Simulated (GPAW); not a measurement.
# Carbon nanotube (3, 3); one C replaced by Al: one junction, three ways to compute it

The conductance of a carbon nanotube (3, 3); one C replaced by Al at zero bias, for electrons of each energy, on one geometry (GPAW), by PBE and SZP basis; PBE and SZ basis; revPBE and SZP basis. SZ, SZP and DZP are atomic-orbital bases of growing size. The atoms stand where they were built, without relaxation. Both spins are treated alike.

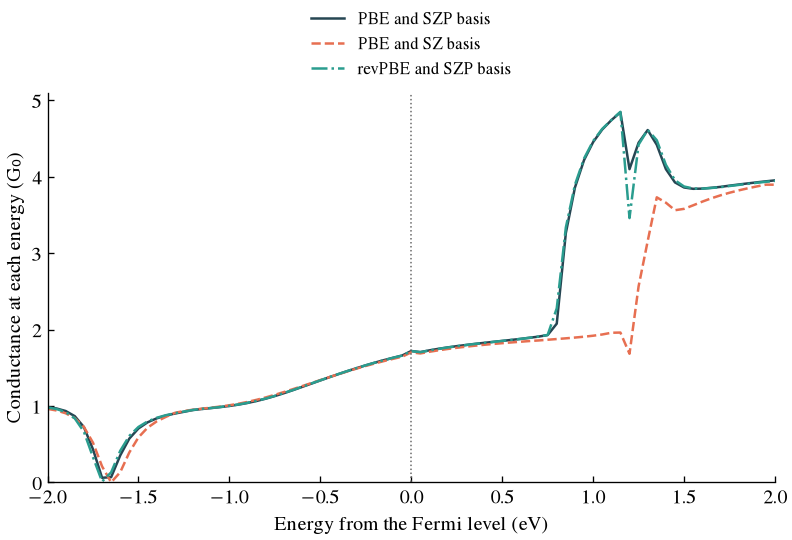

```
                 run  conductance at the Fermi level (G₀ = 2e²/h)
   PBE and SZP basis                                         1.72
    PBE and SZ basis                                         1.70
revPBE and SZP basis                                         1.72
```

At the Fermi level the conductances lie within 2 % of each other. The largest difference from the first one anywhere in the window is 2.9 G₀. Peaks and dips narrower than the step between energies can be missed or misdrawn.

Measured cost of this study's runs, whether or not they are used above (GPAW, transmission, AlC143, 144 atoms, k-mesh 1×1×3, transverse mesh 1×1), all on 1 thread of Arm Neoverse V2, shared host:

| level | basis | wall time |
| --- | --- | --- |
| PBE, LCAO | szp(dzp) | 17 min |
| PBE, LCAO | sz(dzp) | 3 min |
| revPBE, LCAO | szp(dzp) | 17 min |
